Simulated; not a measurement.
# Simulated STM of Rh(110) with every third atom of each close-packed row removed, part 2 of 3

Aim: Tersoff-Hamann images and vacuum spectra of Rh(110) with every third atom of each close-packed row removed.

Plane-wave DFT, PBE-D3(BJ), built-in PAW (the session's first sound run).

So far, work function, upper face (eV): step 2 (relaxing the slab) 4.51.

### 3. Band densities for the images

This step: plane-wave DFT, PBE-D3(BJ), built-in PAW; Tersoff-Hamann images.

In the Tersoff-Hamann model the current follows the density of the states between the Fermi level and the bias, at the tip's place. That density is a faint tail, so the mesh is dense, empty bands are added and converged tightly, and narrow windows give the spectrum.

input.yaml reads:

```yaml
crystal:
  lattice:
    - [3.8, 0.0, 0.0]
    - [0.0, 8.0610173055, 0.0]
    - [0.0, 0.0, 22.374011537]
  atoms:
    - { symbol: Rh, position: [0.0, 1.7e-09, 0.3799050513] }
    - { symbol: Rh, position: [0.0, 0.3333333317, 0.3799050513] }
    - { symbol: Rh, position: [0.0, 0.6666666667, 0.3799050513] }
    - { symbol: Rh, position: [0.5, 0.1666666667, 0.4399525256] }
    - { symbol: Rh, position: [0.5, 0.5000000017, 0.4399525256] }
    - { symbol: Rh, position: [0.5, 0.8333333317, 0.4399525256] }
    - { symbol: Rh, position: [0.0, -0.0013173906, 0.4978499853] }
    - { symbol: Rh, position: [0.0, 0.3346507239, 0.4978499853] }
    - { symbol: Rh, position: [0.0, 0.6666666667, 0.5003383047] }
    - { symbol: Rh, position: [0.5, 0.1666666667, 0.5617399645] }
    - { symbol: Rh, position: [0.5, 0.5025244542, 0.5594394396] }
    - { symbol: Rh, position: [0.5, 0.8308088792, 0.5594394396] }
    - { symbol: Rh, position: [0.0, 0.0004429549, 0.6132044285] }
    - { symbol: Rh, position: [0.0, 0.3328903784, 0.6132044285] }
kpoints:
  mp_grid: { grid: [16, 8, 1] }
hamiltonian:
  xc: pbe
  dispersion: d3bj
scf:
  occupations: { method: fermi_dirac, width: 0.05 }
  convergence: { dr2_threshold: 1.0e-09 }
  n_extra_bands: 28
efield:
  axis: 3
  dipole_correction: true
  ramp_position: 0.97
  ramp_width: 0.06
output:
  band_densities:
    - { e_range: [-0.1, 0] }
    - { e_range: [-0.5, 0] }
    - { e_range: [-1.0, 0] }
    - { e_range: [0, 0.1] }
    - { e_range: [0, 0.5] }
    - { e_range: [0, 1.0] }
    - { e_range: [-2.0, -1.8] }
    - { e_range: [-1.8, -1.6] }
    - { e_range: [-1.6, -1.4] }
    - { e_range: [-1.4, -1.2] }
    - { e_range: [-1.2, -1.0] }
    - { e_range: [-1.0, -0.8] }
    - { e_range: [-0.8, -0.6] }
    - { e_range: [-0.6, -0.4] }
    - { e_range: [-0.4, -0.2] }
    - { e_range: [-0.2, 0.0] }
    - { e_range: [0.0, 0.2] }
    - { e_range: [0.2, 0.4] }
    - { e_range: [0.4, 0.6] }
    - { e_range: [0.6, 0.8] }
    - { e_range: [0.8, 1.0] }
    - { e_range: [1.0, 1.2] }
    - { e_range: [1.2, 1.4] }
    - { e_range: [1.4, 1.6] }
    - { e_range: [1.6, 1.8] }
    - { e_range: [1.8, 2.0] }
  band_residual_tolerance: 0.0001
  dos: { projected: true, e_range: [-5, 4] }
  write_potential: true
  write_density: true
  volumetric_format: npy
```

Run with:

```bash
> dft run input.yaml --threads 4 --pin off --max-ram 12288MiB --backend cpu --events-out ev --progress --plain --runs-dir out
```

Numbers of over 12 decimals in the logs are rounded to 6 here.

The log of the run:

```text
[...]
Crystal: 14 atoms, lattice volume = 685.358 Å³
Basis set: ecut = 420 eV, 13413 PW (Γ)
Bands: 147, of which v1, the nominal top of the filled ones, is band 119 counted from 1 (118 counted from 0)
Symmetry: 4 space group operations
[...]
k-points: 45 of 128
[...]
SCF iter   1: F=—  HF=-89636.176821 eV  |F-HF|=—  |Δ(HF+E_count)|=         —  Δρ=8.81e-3  dr2=9.77e-1  ethr=1.77e-3  p=-0.005 e·Å  D=-1.29e-3 V/Å  ΔV_dip=0.03 eV  dr2_dipole=2.76e-2  V_vac-E_F(+/−)=4.48/4.45 eV  ⟨swp⟩=8.1  Hψ=28640  notcnv=0  defer=220
[...]
SCF iter  12: F=-89636.150969 eV  HF=-89636.150969 eV  |F-HF|=7.13e-10  |Δ(HF+E_count)|=   6.18e-9  Δρ=1.69e-7  dr2=3.27e-10  ethr=1.00e-12  p=0.008 e·Å  D=2.03e-3 V/Å  ΔV_dip=-0.05 eV  dr2_dipole=2.42e-13  V_vac-E_F(+/−)=4.52/4.56 eV  ⟨swp⟩=18.5  Hψ=23575  notcnv=0
SCF 1 converged in 12 iterations: F = -89636.150969 eV  dr2 = 3.27e-10
[...]
NSCF: frozen V_eff on 16 k-points
efield: sawtooth ramp at fractional position 0.9700 (kept from the solve that this one continues, or follows in the run), width 0.0600; the density the first Hamiltonian is built on has a dipole p = 0.008 e·Å; the dipole correction subtracts the counter field D = 2.03e-3 V/Å, which shifts the + side's vacuum level by -0.05 eV against the − side's; the planar-averaged density in the ramp window peaks in size at 5.1e-6 e/Å³
WARN: The output density's exchange-correlation potential varies sharply where the density is thin. Do not read a vacuum level from v_tot or v_xc, or from such a field of the output density. On a cell that repeats whose density bears no net charge and no dipole along the vacuum's axis use v_es (v_loc + v_h of the components); under efield.dipole_correction with no amplitude use v_es + v_field, which holds any externa [...]
SCF converged after 12 iterations
Free energy (F): -89636.150969 eV
[...]
Internal energy: -89635.901931 eV  (E = F + TS)
E sigma→0 (E₀):  -89636.026450 eV
Entropy (-TS):   -0.249038 eV (-17.788 meV/atom)
Fermi energy:    3.000042 eV
Dipole field:    D = 0.002029 V/Å  (p = 0.007686 e·Å, saw-weighted, corrected)
Work function:   Φ+ = 4.5193 eV   Φ− = 4.5647 eV
[...]
--- Band table (eV; the first three rows and the last of 45) ---
  k-point 0: bands = [... 115 lower, 2.9008, 2.9144, 2.9480, 2.9852, 3.1249, 3.2435, 3.2555, 3.2565, ... 24 higher]
  k-point 1: bands = [... 115 lower, 2.9037, 2.9262, 2.9759, 3.0274, 3.0393, 3.0945, 3.1790, 3.3376, ... 24 higher]
  k-point 2: bands = [... 115 lower, 2.8455, 2.8639, 2.9460, 3.0509, 3.0849, 3.1081, 3.2124, 3.3015, ... 24 higher]
  k-point 44: bands = [... 115 lower, 2.5811, 2.5908, 2.8759, 2.9648, 2.9753, 3.0634, 3.2623, 3.5452, ... 24 higher]
--- Band densities, each state counted as filled ---
  window                                       electrons  max residual (eV)  cut levels
  e_range: [-0.1, 0]                            3.671875             3.5e-6           0
  e_range: [-0.5, 0]                           13.156250             3.5e-6           0
  e_range: [-1, 0]                             26.265625             3.5e-6           0
  e_range: [0, 0.1]                             2.921875             1.6e-5           0
  e_range: [0, 0.5]                            13.296875             3.9e-5           0
  e_range: [0, 1]                              22.000000             4.9e-5           0
  e_range: [-2, -1.8]                           4.281250             2.3e-6           0
  e_range: [-1.8, -1.6]                         4.500000             2.3e-6           0
  e_range: [-1.6, -1.4]                         4.656250             1.9e-6           0
  e_range: [-1.4, -1.2]                         3.984375             2.1e-6           0
  e_range: [-1.2, -1]                           4.453125             2.0e-6           0
  e_range: [-1, -0.8]                           5.390625             1.8e-6           0
  e_range: [-0.8, -0.6]                         4.640625             2.3e-6           0
  e_range: [-0.6, -0.4]                         5.375000             2.4e-6           0
  e_range: [-0.4, -0.2]                         4.734375             2.3e-6           0
  e_range: [-0.2, 0]                            6.125000             3.5e-6           0
  e_range: [0, 0.2]                             5.609375             2.4e-5           0
  e_range: [0.2, 0.4]                           5.046875             2.7e-5           0
  e_range: [0.4, 0.6]                           4.812500             4.8e-5           0
  e_range: [0.6, 0.8]                           4.890625             4.9e-5           0
  e_range: [0.8, 1]                             1.640625             3.9e-5           0
  e_range: [1, 1.2]                             1.171875             4.4e-5           0
  e_range: [1.2, 1.4]                           0.875000             4.0e-5           0
  e_range: [1.4, 1.6]                           0.703125             5.0e-5           0
  e_range: [1.6, 1.8]                           0.765625             4.5e-5           0
  e_range: [1.8, 2]                             0.812500             3.4e-5           0
```

Run time: 3 min. Hardware: 4 threads of Intel Xeon Platinum 8488C (Sapphire Rapids), shared host; peak memory 5.3 GiB; 12 min of CPU time.

This step gave:

- energy at zero smearing: -89636.0265 eV
- work function, upper face: 4.519 eV
- dipole along the normal: 0.007686 e·Å
- decay constant at -0.1 V: 1.180 Å⁻¹
- decay constant at -0.5 V: 1.188 Å⁻¹
- decay constant at -1 V: 1.213 Å⁻¹
- decay constant at +0.1 V: 1.191 Å⁻¹
- decay constant at +0.5 V: 1.200 Å⁻¹
- decay constant at +1 V: 1.024 Å⁻¹
- step between the vacuum levels: -0.04541 eV

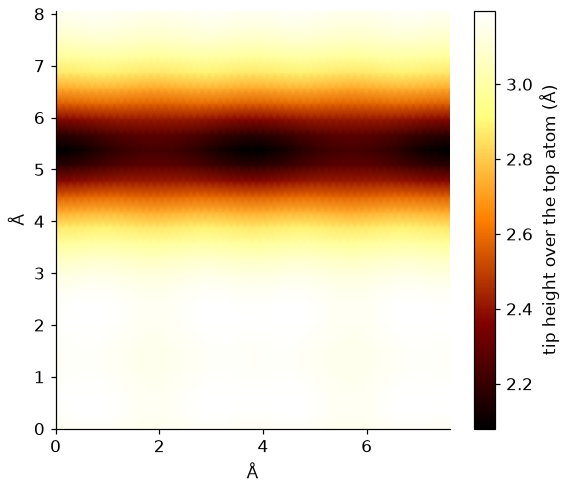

Tip height over the top atom over a1 and a2. Constant current at the density 1.786e-05 e/Å^3, sample bias +0.1 V. The cell is repeated, with its origin at the lower left corner.

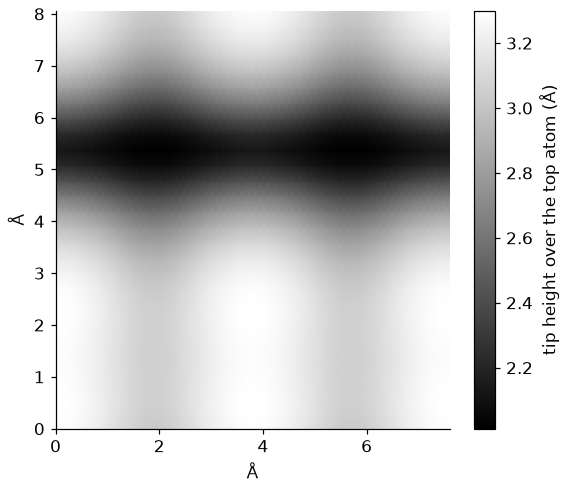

Tip height over the top atom over a1 and a2. Constant current at the density 5.215e-04 e/Å^3, sample bias +1 V. The cell is repeated, with its origin at the lower left corner.

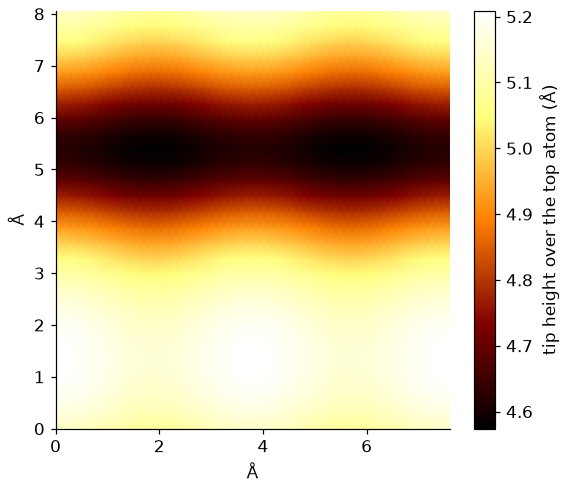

Tip height over the top atom over a1 and a2. Constant current at the density 8.695e-06 e/Å^3, sample bias +1 V. The cell is repeated, with its origin at the lower left corner.

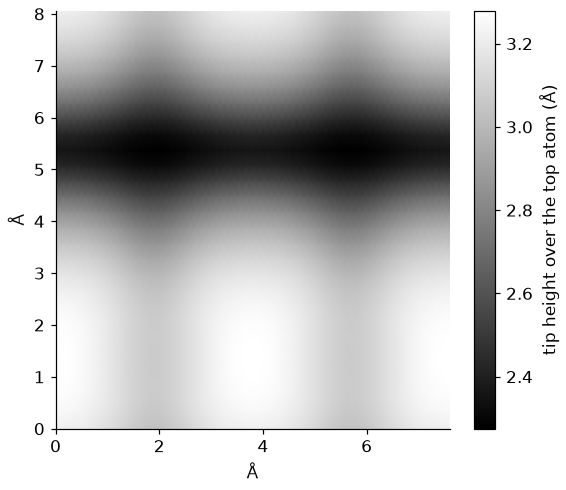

Tip height over the top atom over a1 and a2. Constant current at the density 2.438e-05 e/Å^3, sample bias -0.1 V. The cell is repeated, with its origin at the lower left corner.

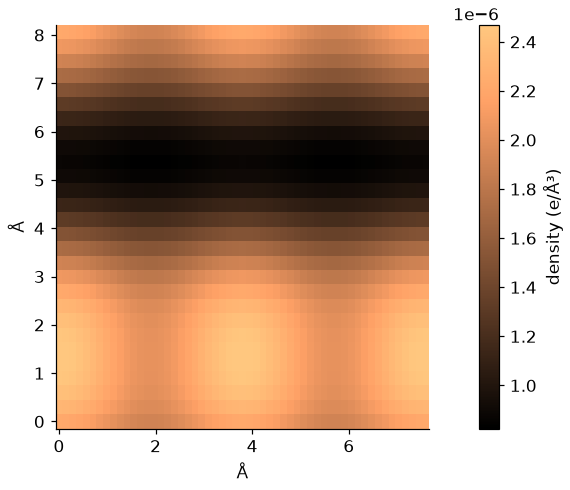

Density over a1 and a2. Constant height 5 Å over the top atom, sample bias -1 V. The cell is repeated, with its origin at the lower left corner.

Table of local density of states 4 A over the top atom by energy, zero at the Fermi level; values in e/(Å³ eV):

```tsv
energy (eV)	mean over the cell	over Rh (atom 13)
-1.90	2.8e-6	3.7e-6
-1.70	4.9e-6	6.4e-6
-1.50	6.3e-6	9.8e-6
-1.30	6.3e-6	9.7e-6
-1.10	1.2e-5	1.8e-5
-0.90	1.1e-5	1.6e-5
-0.70	1.8e-5	2.5e-5
-0.50	2.5e-5	3.7e-5
-0.30	1.9e-5	2.7e-5
-0.10	2.2e-5	3.3e-5
-0.05	2.3e-5	3.6e-5
0.05	1.6e-5	2.2e-5
0.10	1.5e-5	2.0e-5
0.30	1.8e-5	4.0e-5
0.50	4.9e-5	8.6e-5
0.70	1.6e-4	2.3e-4
0.90	1.0e-4	1.6e-4
1.10	7.1e-5	1.0e-4
1.30	6.8e-5	9.3e-5
1.50	4.8e-5	6.9e-5
1.70	3.9e-5	5.5e-5
1.90	8.1e-5	1.1e-4
```

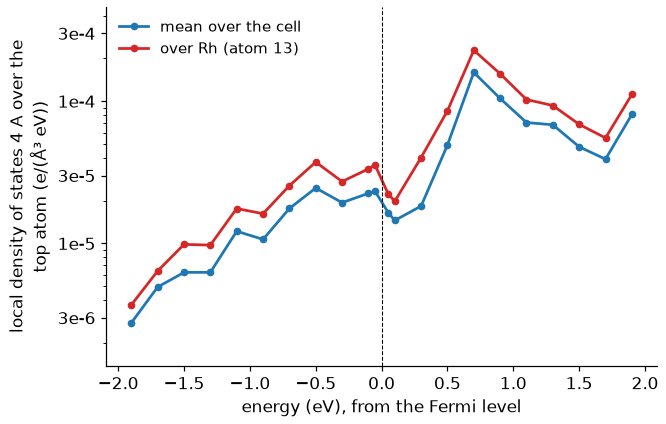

Local density of states 4 A over the top atom, plotted against energy.

States from -0.1 to 0 eV. Table of planar mean of the window's density by height over the top atom:

```tsv
height over the top atom (Å)	planar mean of the window's density (e/Å³)
1.50	9.3e-4
1.75	4.9e-4
2.00	2.6e-4
2.25	1.4e-4
2.50	7.9e-5
2.75	4.4e-5
3.00	2.4e-5
3.25	1.4e-5
3.50	7.6e-6
3.75	4.2e-6
4.00	2.3e-6
4.25	1.3e-6
4.50	7.1e-7
4.75	3.9e-7
5.00	2.2e-7
5.25	1.2e-7
5.50	6.6e-8
5.75	3.6e-8
6.00	2.0e-8
6.25	1.1e-8
6.50	6.2e-9
6.75	3.4e-9
7.00	1.9e-9
```

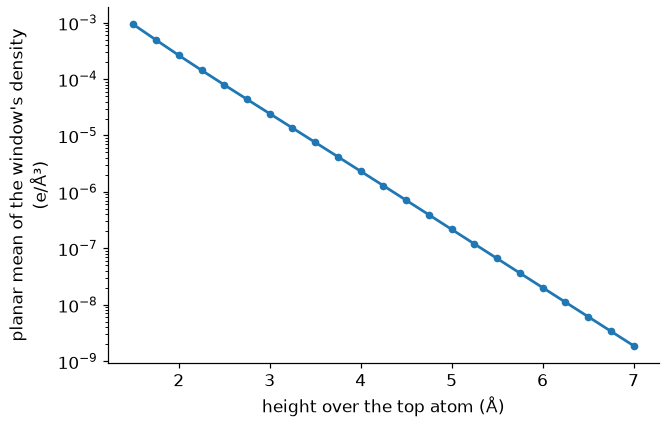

Planar mean of the window's density, plotted against height over the top atom.

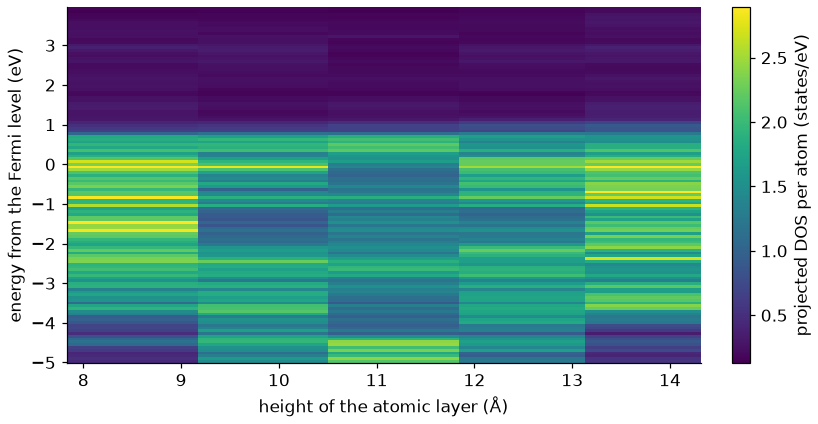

Projected DOS per atom over height of the atomic layer and energy from the Fermi level. Layers: Rh3 Rh3 Rh3 Rh3 Rh2 from below.

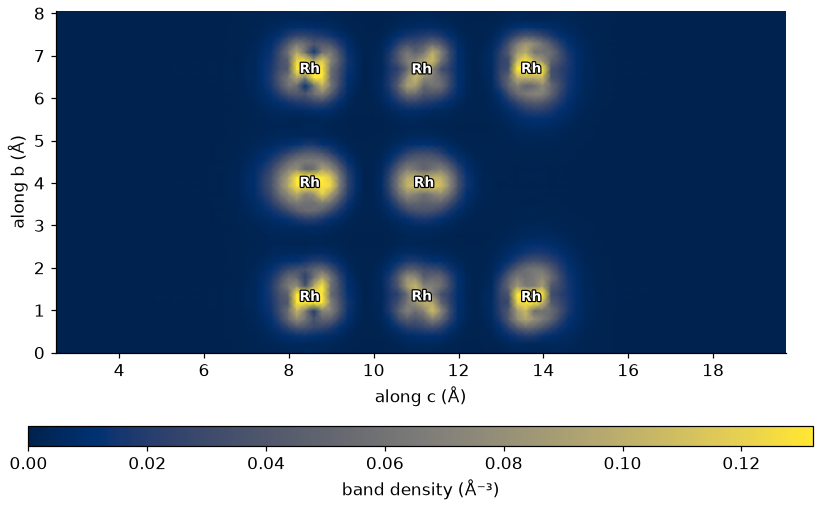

Band density in the cb plane at fractional x = 0.000, with atoms of Rh within 0.2 Å of it. The map starts off the cell's origin, so that atoms lie inside it. The far vacuum is left out of the map.

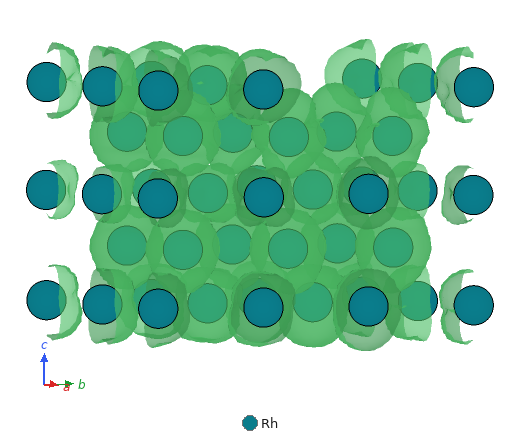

Surface of band density = 0.024 Å⁻³, which holds about 70 % of the integral of its size. 2×1×1 cells are drawn.

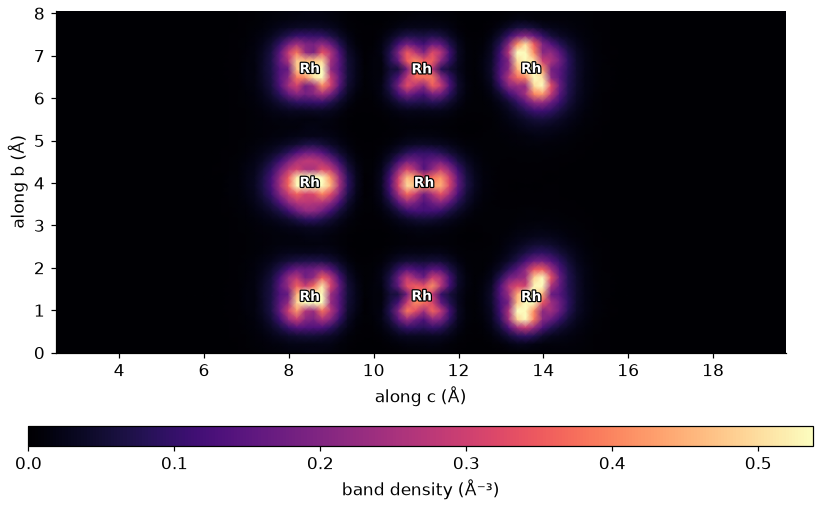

Band density in the cb plane at fractional x = 0.000, with atoms of Rh within 0.2 Å of it. The map starts off the cell's origin, so that atoms lie inside it. The far vacuum is left out of the map.

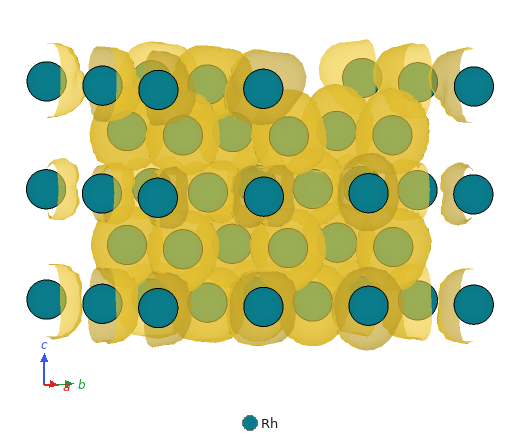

Surface of band density = 0.08 Å⁻³, which holds about 70 % of the integral of its size. 2×1×1 cells are drawn.

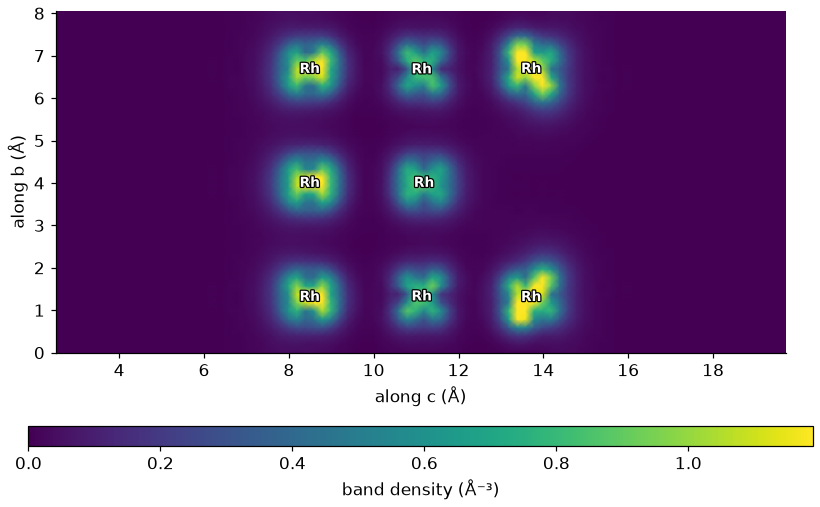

Band density in the cb plane at fractional x = 0.000, with atoms of Rh within 0.2 Å of it. The map starts off the cell's origin, so that atoms lie inside it. The far vacuum is left out of the map.

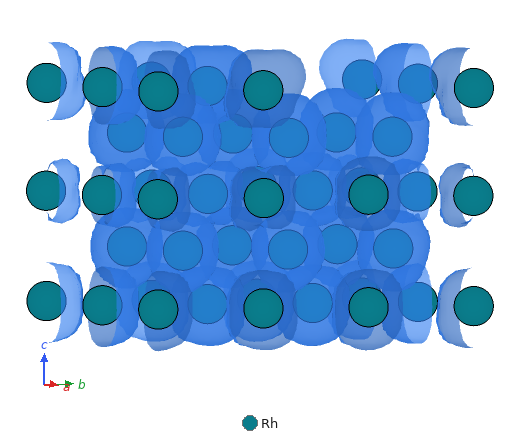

Surface of band density = 0.15 Å⁻³, which holds about 70 % of the integral of its size. 2×1×1 cells are drawn.

By hand: a state at energy E under a flat barrier decays with κ = 0.512 √(barrier in eV) Å⁻¹. For the window at +0.1 V the mean barrier is 4.52 − (+0.05) = 4.47 eV, so κ = 1.08 Å⁻¹ for states at the zone centre; the fit gives 1.19 Å⁻¹. It is larger, as for states with momentum along the surface, which decay faster.

Over the biases and setpoints the corrugation runs from 0.41 to 1.4 Å.

(Continued in part 3 of 3.)

[Logs are printed without paths, hosts, clocks, repeated set-up lines and the standing remarks that a program may print on its own settings, such as how far it seeks lower states.]

[Hosts, paths, dates, database ids (printed as entryN), source tags and the programs' standing remarks are cut or masked in the printed files.]
